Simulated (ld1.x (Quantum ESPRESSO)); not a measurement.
# Ba: generating and testing a TM potential

Do these settings give a usable potential? It is generated, then checked for transferability, scattering, ghosts and hardness.

Method: ld1.x (Quantum ESPRESSO) 7.5, PBEsol, scalar-relativistic.

### 1 The design

Typed settings, in words:

| Item | Value |
| --- | --- |
| element | barium (Ba, Z = 56) |
| type | norm-conserving Troullier–Martins (Kleinman–Bylander form) |
| frozen core | [Xe] |
| valence charge | 2 |
| reference configuration | 5d0 6s2 6p0 |
| partial waves | 6p (bound, empty): rc 2.15 bohr; 5d (bound, empty): rc 4.20 bohr; 4f channel at -0.15 Ry: rc 4.10 bohr; 6s (bound): rc 3.15 bohr |
| local potential | the s channel |
| core correction | Bessel-smoothed model core, default radius (core density twice the valence density) |

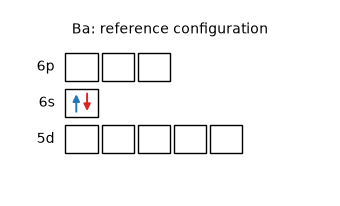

The outer shells as boxes. The arrows follow Hund's rule for the drawing; the calculation itself is spin-unpolarised.

An earlier all-electron run gives the scale for the radii.

All-electron outer shells of the reference configuration (PBEsol, scalar-relativistic, ld1.x):

```
shell  level (eV)  outermost node (bohr)  outermost maximum (bohr)
   5s      -33.70                   0.80                      1.47
   5p      -18.74                   0.86                      1.67
   6s       -3.25                   1.97                      4.16
   5d       -2.03                   1.00                      2.49
   6p       -1.23                   2.36                      5.40
```

### 2 Generating the potential

The input, Ba.in:

```
 &input
   title='Ba', zed=56., rel=1, dft='PBESOL', iswitch=3,
   config='[Xe] 4f-2 5d0 6s2 6p0',
   nld=4, rlderiv=4.55, eminld=-2.0, emaxld=5.0, deld=0.02
 /
 &inputp
   pseudotype=2, tm=.true., lloc=0,
   nlcc=.true., new_core_ps=.true.,
   file_pseudopw='Ba.UPF', file_wfcaegen='ae.wfc', file_wfcncgen='nc.wfc', file_beta='beta', file_chi='chi'
 /
4
6P  2  1   0.00   0.00  2.15  2.15  0.0
5D  3  2   0.00   0.00  4.20  4.20  0.0
4F  4  3  -2.00  -0.15  4.10  4.10  0.0
6S  1  0   2.00   0.00  3.15  3.15  0.0
 &test
   configts(1)='5d0 6s2 6p0'
 /
```

Command:

```sh
$ ld1.x < Ba.in > Ba.out
```

What the program wrote to Ba.out (without the banner and most projector matrices):

```text
     Program LD1 v.7.5
     --------------------------- All-electron run ----------------------------

     Ba
     scalar relativistic calculation

     atomic number is 56.00
     dft =PBESOL   lsd =0 sic =0 latt =0  beta=0.20 tr2=1.0E-14
     Exchange-correlation= PBESOL
                           (   1   4  10   8   0   0   0)
     mesh =1251 r(mesh) =  99.44933 a.u. xmin = -7.00 dx = 0.01250
     1 Ry =  13.60569312 eV, c = 137.03599908

     n l     nl                  e(Ry)          e(Ha)          e(eV)
     1 0     1S 1( 2.00)     -2737.2946     -1368.6473    -37242.7898
     2 0     2S 1( 2.00)      -432.6795      -216.3397     -5886.9044
     2 1     2P 1( 6.00)      -388.0417      -194.0208     -5279.5762
     3 0     3S 1( 2.00)       -91.3165       -45.6583     -1242.4245
     3 1     3P 1( 6.00)       -77.0084       -38.5042     -1047.7523
     4 0     4S 1( 2.00)       -17.9031        -8.9516      -243.5845
     4 1     4P 1( 6.00)       -13.2869        -6.6435      -180.7778
     3 2     3D 1(10.00)       -56.2159       -28.1079      -764.8561
     5 0     5S 1( 2.00)        -2.4771        -1.2386       -33.7033
     5 1     5P 1( 6.00)        -1.3775        -0.6887       -18.7413
     4 2     4D 1(10.00)        -6.5862        -3.2931       -89.6093
     5 2     5D 1( 0.00)        -0.1491        -0.0745        -2.0282
     6 0     6S 1( 2.00)        -0.2386        -0.1193        -3.2466
     6 1     6P 1( 0.00)        -0.0904        -0.0452        -1.2294

     final scf error:  1.0E-14 reached in  25 iterations

     Etot =  -16264.727133 Ry,   -8132.363567 Ha, -221292.886106 eV

     Ekin =   17169.493435 Ry,    8584.746717 Ha,  233602.858751 eV
     Encl =  -39362.846359 Ry,  -19681.423179 Ha, -535558.808002 eV
     Eh   =    6317.105718 Ry,    3158.552859 Ha,   85948.601827 eV
     Exc  =    -388.479928 Ry,    -194.239964 Ha,   -5285.538681 eV

     normalization and overlap integrals

     s(1S/1S) =  1.000000  <r> =   0.0256  <r2> =    0.0009  r(max) =   0.0164
     s(2S/2S) =  1.000000  <r> =   0.1098  <r2> =    0.0142  r(max) =   0.0930
     s(2P/2P) =  1.000000  <r> =   0.0962  <r2> =    0.0113  r(max) =   0.0742
     s(3S/3S) =  1.000000  <r> =   0.2921  <r2> =    0.0975  r(max) =   0.2657
     s(3P/3P) =  1.000000  <r> =   0.2901  <r2> =    0.0975  r(max) =   0.2591
     s(4S/4S) =  1.000000  <r> =   0.6741  <r2> =    0.5127  r(max) =   0.6217
     s(4P/4P) =  1.000000  <r> =   0.7158  <r2> =    0.5827  r(max) =   0.6535
     s(3D/3D) =  1.000000  <r> =   0.2667  <r2> =    0.0839  r(max) =   0.2148
     s(5S/5S) =  1.000000  <r> =   1.6374  <r2> =    3.0154  r(max) =   1.4728
     s(5P/5P) =  1.000000  <r> =   1.9200  <r2> =    4.1879  r(max) =   1.6689
     s(4D/4D) =  1.000000  <r> =   0.8007  <r2> =    0.7451  r(max) =   0.6957
     s(5D/5D) =  1.000000  <r> =   3.5499  <r2> =   15.4255  r(max) =   2.4897
     s(6S/6S) =  1.000000  <r> =   4.7654  <r2> =   25.6518  r(max) =   4.1564
     s(6P/6P) =  1.000000  <r> =   6.3770  <r2> =   46.3946  r(max) =   5.4040

     ------------------------ End of All-electron run ------------------------

     --------------------- Generating NC pseudopotential ---------------------

      Generating local pot.: lloc=0, matching radius rcloc =   3.1500

      Computing core charge for nlcc:

       r > 3.12 : true rho core
      Core charge pseudized with two Bessel functions
      Integrated core pseudo-charge :   7.62

      Wfc   6P  rcut= 2.170  Using Troullier-Martins method

      Wfc   5D  rcut= 4.156  Using Troullier-Martins method

      Wfc   4F  rcut= 4.054  Using Troullier-Martins method

     ------------------- End of pseudopotential generation -------------------

     [... the all-electron block is printed once more ...]


     Computing logarithmic derivative in   4.56500

       Warning: n=2, l=1 expected 0 nodes, found 1
       Setting wfc to zero for this iteration
       (This warning will only be printed once per wavefunction)

     Computing logarithmic derivative in   4.56500
     Computing the partial wave expansion
       no projector for channel:   0
     R is outside the sphere for l=    1 j= 0.00
     R is outside the sphere for l=    2 j= 0.00
     R is outside the sphere for l=    3 j= 0.00

     ---------------------- Testing the pseudopotential ----------------------

     Ba
     scalar relativistic calculation

     atomic number is 56.00   valence charge is  2.00
     dft =PBESOL   lsd =0 sic =0 latt =0  beta=0.20 tr2=1.0E-14
     mesh =1251 r(mesh) =  99.44933 xmin = -7.00 dx = 0.01250

     n l     nl             e AE (Ry)        e PS (Ry)    De AE-PS (Ry)
     3 2     5D   1( 0.00)       -0.14907       -0.14907        0.00000
     1 0     6S   1( 2.00)       -0.23862       -0.23862       -0.00000
     2 1     6P   1( 0.00)       -0.09036       -0.09036        0.00000

     eps = 5.9E-15  iter =  9

     Etot =  -16264.727133 Ry,   -8132.363567 Ha, -221292.886106 eV
     Etotps =    -7.135374 Ry,      -3.567687 Ha,     -97.081710 eV

     Ekin =       0.258462 Ry,       0.129231 Ha,       3.516554 eV
     Encl =      -1.551494 Ry,      -0.775747 Ha,     -21.109151 eV
     Ehrt =       0.755340 Ry,       0.377670 Ha,      10.276928 eV
     Ecxc =      -6.597682 Ry,      -3.298841 Ha,     -89.766040 eV
     (Ecc =      -6.005287 Ry,      -3.002643 Ha,     -81.706089 eV)

     ---------------------- End of pseudopotential test ----------------------
```

It took 1.7 s on 1 thread of Neoverse-V2, shared host. This counts the later configuration tests of the new file too.

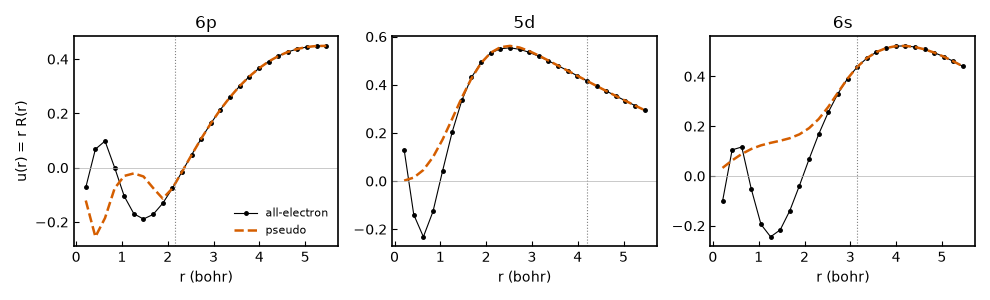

All-electron and pseudo partial waves (6p, 5d, 6s), with the matching radii dotted. The curves join 26 sampled radii, too few to resolve the innermost nodes.

### 3 Transferability test

The input, Ba.test.in:

```
 &input
   title='Ba', zed=56., rel=1, dft='PBESOL', iswitch=2,
   config='[Xe] 4f-2 5d0 6s2 6p0'
 /
 &test
   file_pseudo='Ba.UPF', nconf=8,
   configts(1)='5d0 6s2 6p0',
   configts(2)='5d0 6s1 6p0',
   configts(3)='5d0 6s1.5 6p0',
   configts(4)='5d0 6s1 6p1',
   configts(5)='5d0 6s0 6p1',
   configts(6)='5d0 6s0 6p2',
   configts(7)='5d1 6s0 6p0',
   configts(8)='5d1 6s1 6p0'
 /
```

Command:

```sh
$ ld1.x < Ba.test.in > Ba.test.out
```

Ba.test.out, the pseudopotential blocks, each with the warnings that came before it:

```text
     Warning: n=2, l=1 expected 0 nodes, found 1
     ---------------------- Testing the pseudopotential ----------------------

     Ba
     scalar relativistic calculation

     atomic number is 56.00   valence charge is  2.00
     dft =PBESOL   lsd =0 sic =0 latt =0  beta=0.20 tr2=1.0E-14
     mesh =1251 r(mesh) =  99.44933 xmin = -7.00 dx = 0.01250

     n l     nl             e AE (Ry)        e PS (Ry)    De AE-PS (Ry)
     3 2     5D   1( 0.00)       -0.14907       -0.14907        0.00000
     1 0     6S   1( 2.00)       -0.23862       -0.23862       -0.00000
     2 1     6P   1( 0.00)       -0.09036       -0.09036        0.00000

     eps = 4.8E-15  iter =  9

     Etot =  -16264.727133 Ry,   -8132.363567 Ha, -221292.886106 eV
     Etotps =    -7.135374 Ry,      -3.567687 Ha,     -97.081711 eV

     Ekin =       0.258462 Ry,       0.129231 Ha,       3.516553 eV
     Encl =      -1.551494 Ry,      -0.775747 Ha,     -21.109151 eV
     Ehrt =       0.755340 Ry,       0.377670 Ha,      10.276928 eV
     Ecxc =      -6.597682 Ry,      -3.298841 Ha,     -89.766041 eV
     (Ecc =      -6.005287 Ry,      -3.002643 Ha,     -81.706089 eV)

     ---------------------- End of pseudopotential test ----------------------

     ---------------------- Testing the pseudopotential ----------------------

     Ba
     [...]
     n l     nl             e AE (Ry)        e PS (Ry)    De AE-PS (Ry)
     3 2     5D   1( 0.00)       -0.52036       -0.52161        0.00125
     1 0     6S   1( 1.00)       -0.55767       -0.55877        0.00110
     2 1     6P   1( 0.00)       -0.36494       -0.36494        0.00000

     eps = 4.9E-15  iter =  7

     Etot =  -16264.331620 Ry,   -8132.165810 Ha, -221287.504874 eV
     Etotps =    -6.739631 Ry,      -3.369816 Ha,     -91.697355 eV
     dEtot_ae =       0.395513 Ry
     dEtot_ps =       0.395743 Ry,   Delta E=      -0.000230 Ry

     [...]
     ---------------------- End of pseudopotential test ----------------------

     ---------------------- Testing the pseudopotential ----------------------

     Ba
     [...]
     n l     nl             e AE (Ry)        e PS (Ry)    De AE-PS (Ry)
     3 2     5D   1( 0.00)       -0.32696       -0.32701        0.00005
     1 0     6S   1( 1.50)       -0.39427       -0.39428        0.00001
     2 1     6P   1( 0.00)       -0.22347       -0.22347        0.00000

     eps = 8.9E-15  iter = 13

     Etot =  -16264.569351 Ry,   -8132.284676 Ha, -221290.739369 eV
     Etotps =    -6.977590 Ry,      -3.488795 Ha,     -94.934948 eV
     dEtot_ae =       0.157782 Ry
     dEtot_ps =       0.157784 Ry,   Delta E=      -0.000002 Ry

     [...]
     ---------------------- End of pseudopotential test ----------------------

     BEWARE! Errors in PS-KS equations
     Warning: n=3, l=2 expected 0 nodes, found 1
     ---------------------- Testing the pseudopotential ----------------------

     Ba
     [...]
     n l     nl             e AE (Ry)        e PS (Ry)    De AE-PS (Ry)
     3 2     5D   1( 0.00)       -0.20863       -0.20863        0.00000
     1 0     6S   1( 1.00)       -0.28066       -0.06489       -0.21577  !
     2 1     6P   1( 1.00)       -0.12754       -0.12754        0.00000

     eps = 7.4E-15  iter = 98

     Etot =  -16264.576476 Ry,   -8132.288238 Ha, -221290.836304 eV
     Etotps =    -6.255709 Ry,      -3.127855 Ha,     -85.113264 eV
     dEtot_ae =       0.150658 Ry
     dEtot_ps =       0.879665 Ry,   Delta E=      -0.729007 Ry

     [...]
     ---------------------- End of pseudopotential test ----------------------

     BEWARE! Errors in PS-KS equations
     ---------------------- Testing the pseudopotential ----------------------

     Ba
     [...]
     n l     nl             e AE (Ry)        e PS (Ry)    De AE-PS (Ry)
     3 2     5D   1( 0.00)       -0.57626       -0.57626        0.00000
     1 0     6S   1( 0.00)       -0.59720       -0.43334       -0.16386  !
     2 1     6P   1( 1.00)       -0.40792       -0.40792        0.00000

     eps = 8.5E-31  iter =  3

     Etot =  -16264.140774 Ry,   -8132.070387 Ha, -221284.908281 eV
     Etotps =    -6.413204 Ry,      -3.206602 Ha,     -87.256086 eV
     dEtot_ae =       0.586359 Ry
     dEtot_ps =       0.722170 Ry,   Delta E=      -0.135811 Ry

     [...]
     ---------------------- End of pseudopotential test ----------------------

     BEWARE! Errors in PS-KS equations
     ---------------------- Testing the pseudopotential ----------------------

     Ba
     [...]
     n l     nl             e AE (Ry)        e PS (Ry)    De AE-PS (Ry)
     3 2     5D   1( 0.00)       -0.26248       -0.26248        0.00000
     1 0     6S   1( 0.00)       -0.31543       -0.26538       -0.05004  !
     2 1     6P   1( 2.00)       -0.15675       -0.15675        0.00000

     eps = 3.5E-31  iter =  3

     Etot =  -16264.420675 Ry,   -8132.210338 Ha, -221288.716527 eV
     Etotps =    -6.318792 Ry,      -3.159396 Ha,     -85.971541 eV
     dEtot_ae =       0.306458 Ry
     dEtot_ps =       0.816582 Ry,   Delta E=      -0.510124 Ry

     [...]
     ---------------------- End of pseudopotential test ----------------------

     ---------------------- Testing the pseudopotential ----------------------

     Ba
     [...]
     n l     nl             e AE (Ry)        e PS (Ry)    De AE-PS (Ry)
     3 2     5D   1( 1.00)       -0.43118       -0.42659       -0.00459
     1 0     6S   1( 0.00)       -0.48959       -0.48974        0.00015
     2 1     6P   1( 0.00)       -0.31044       -0.31044        0.00000

     eps = 5.4E-17  iter =  7

     Etot =  -16264.283729 Ry,   -8132.141864 Ha, -221286.853277 eV
     Etotps =    -6.689361 Ry,      -3.344680 Ha,     -91.013386 eV
     dEtot_ae =       0.443405 Ry
     dEtot_ps =       0.446014 Ry,   Delta E=      -0.002609 Ry

     [...]
     ---------------------- End of pseudopotential test ----------------------

     ---------------------- Testing the pseudopotential ----------------------

     Ba
     [...]
     n l     nl             e AE (Ry)        e PS (Ry)    De AE-PS (Ry)
     3 2     5D   1( 1.00)       -0.09983       -0.09713       -0.00269
     1 0     6S   1( 1.00)       -0.20616       -0.20715        0.00100
     2 1     6P   1( 0.00)       -0.07300       -0.07300        0.00000

     eps = 4.6E-15  iter = 16

     Etot =  -16264.628568 Ry,   -8132.314284 Ha, -221291.545056 eV
     Etotps =    -7.034654 Ry,      -3.517327 Ha,     -95.711344 eV
     dEtot_ae =       0.098565 Ry
     dEtot_ps =       0.100720 Ry,   Delta E=      -0.002155 Ry

     [...]
     ---------------------- End of pseudopotential test ----------------------
```

3 tests gave no usable energy difference (5d0 6s1 6p1; 5d0 6s0 6p1; 5d0 6s0 6p2).

Energies count from the reference configuration 5d0 6s2 6p0; the error is all-electron less pseudo.

```tsv
valence configuration	charge	ΔE all-electron (eV)	error AE − PS (meV)
5d0 6s1 6p0	+1	5.381	-3.1
5d0 6s1.5 6p0	+0.5	2.147	0.0
5d1 6s0 6p0	+1	6.033	-35
5d1 6s1 6p0	0	1.341	-29
```

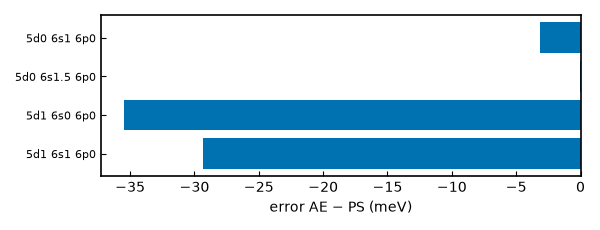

Error of the potential in each test configuration.

### 4 Logarithmic derivatives

Taken from the files of the generation run. The phase is arctan(r·u′/u) with u = r·R, unwrapped, with energies in Ry. A pole is an energy at which the radial function vanishes at the test radius. The pseudo phase is shifted by a multiple of π to meet the all-electron one at the reference energy. Levels narrower than the energy grid can be missing from the poles. The last column is the largest difference on the grid between −1 and +1 Ry.

| channel | radius (bohr) | reference (Ry) | poles AE | poles PS | window around the reference with phases within 0.05 rad (Ry) | largest difference near zero (rad) |
| --- | --- | --- | --- | --- | --- | --- |
| s | 4.57 | -0.24 | 0.43, 3.43 | 0.32, 1.16, 4.01 | below 0.3 | 2.834 |
| p | 4.57 | -0.09 | -1.36, 1.00, 4.17 | -0.74, 1.15, 4.23 | -0.6 to 1.5 | 2.863 |
| d | 4.57 | -0.15 | 0.05, 2.12 | 0.05, 2.55 | below 0.5 | 0.473 |
| f | 4.57 | -0.15 | 0.16, 1.50, 3.88 | 0.32, 2.74 | below 0.0 | 1.929 |

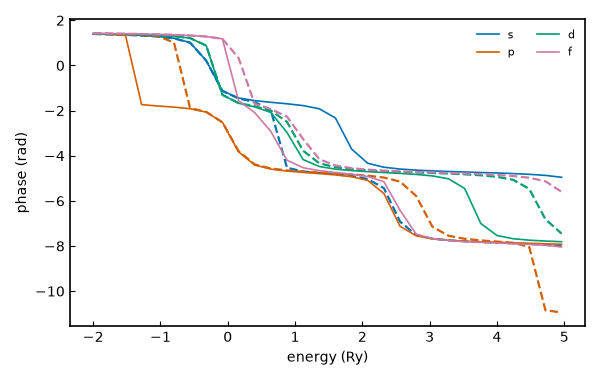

Phases by channel: all-electron solid, pseudo dashed.

### 5 Cutoff and ghost test in a Bessel basis

This step uses the generator's waves and projectors in a separate script. Basis: spherical Bessel functions vanishing at 20 bohr, q² up to the cutoff; potential fixed at the reference.

All-electron valence levels (Ry): 6p -0.0904, 5d -0.1491, 6s -0.2386. The lowest levels of each channel (Ry) by cutoff; the last column sums, over occupied levels, occupation times the distance from the level at 400 Ry. A positive value at high cutoff is not a bound level.

| cutoff (Ry) | p #1 | p #2 | d #1 | f #1 | s #1 | Σ f·Δε (mRy) |
| --- | --- | --- | --- | --- | --- | --- |
| 6 | -0.1282 | 0.0354 | -0.1254 | 0.0848 | -0.2352 | 6.9 |
| 8 | -0.1294 | 0.0351 | -0.1467 | 0.0847 | -0.2376 | 2.1 |
| 10 | -0.1301 | 0.0349 | -0.1488 | 0.0843 | -0.2377 | 1.9 |
| 12 | -0.1303 | 0.0348 | -0.1491 | 0.0838 | -0.2381 | 1.1 |
| 15 | -0.1303 | 0.0348 | -0.1491 | 0.0833 | -0.2384 | 0.5 |
| 18 | -0.1303 | 0.0348 | -0.1491 | 0.0831 | -0.2384 | 0.4 |
| 21 | -0.1304 | 0.0348 | -0.1491 | 0.0831 | -0.2385 | 0.3 |
| 400 | -0.7575 | -0.0903 | -0.1491 | 0.0831 | -0.2386 | 0.0 |

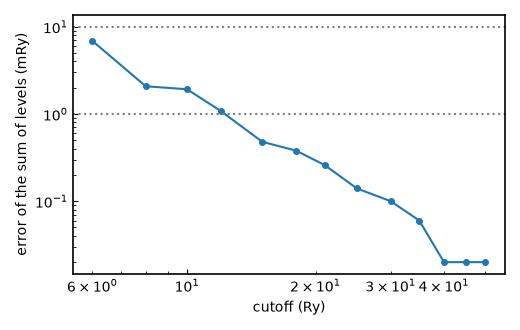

Occupation-weighted error of the valence levels against the cutoff; the dotted lines mark 10 and 1 mRy.

The sum stays within 10 mRy from 6 Ry or less and within 1 mRy from 15 Ry. The sum leaves out empty levels, which can need more. Ghost test: ghost state, bound below the all-electron valence or empty levels of the same l: p at -10.3 eV.

### 6 Results

| quantity | value |
| --- | --- |
| cutoffs for 10 and 1 mRy, occupied levels | 6 Ry or less and 15 Ry |
| bound ghosts | p at -10.31 eV |
| largest test error (AE − PS) | -35 meV, for 5d1 6s0 6p0 (3 tests unsolved) |
| largest phase difference near zero energy, channels read | 2.863 rad |

**Reading.** A bound ghost (p) makes it unfit for use: electrons can fall into a state that the atom doesn't have. By total energies transferability is fair where solved: the largest error is 35 meV on 6.0 eV, for 5d1 6s0 6p0. Of the tests 3 gave no usable energy difference, which is a warning in itself. The potential is soft on the atom at that tolerance: the looser tolerance needs 6 Ry or less. That counts occupied waves only; other projectors can need more. Of the channels read, p scatters worst near zero energy, by up to 2.86 rad. A step near π is an extra or missing state, not a misfit of shape. The pseudo curves have poles with no partner nearby in the atom's: s at 1.16 Ry, p at -0.74 Ry. At positive energy that is a spurious or a displaced resonance.
